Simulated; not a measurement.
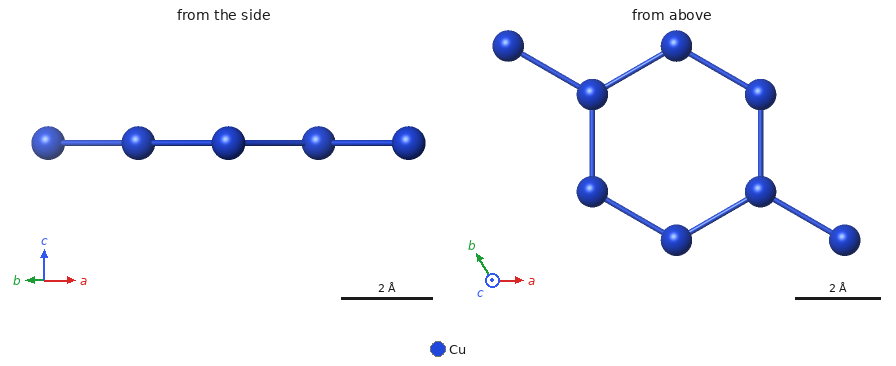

A ball-and-stick picture of a periodic sheet, seen from the side and from above. The surface normal points up in side views; the vacuum is left out. 2×2 cells are drawn in the plane, with atoms at the edges repeated.

The cell holds 2 Cu.

Question: Estimate the thickness.

Answer: About 0.0 Å from the lowest to the highest atom.

Question: What bonds hold it together?

Answer: Each Cu atom is coordinated by three Cu in a trigonal planar arrangement at about 2.3 Å. The contacts within bonding distance build Cu layers parallel to the surface.

Its origin is a structure type filled with this element by a generator (whether the element takes this form wasn't checked). The final geometry of a relaxation with DFT PBE, scalar-relativistic, plane waves, PAW is shown.

Cost: the PBE cell relaxation behind this (2 atoms in its input) took 2.2 min on one thread of Arm Neoverse N1, with a peak memory of 0.59 GiB. The host was shared, so the time is rough. The program was a development build.
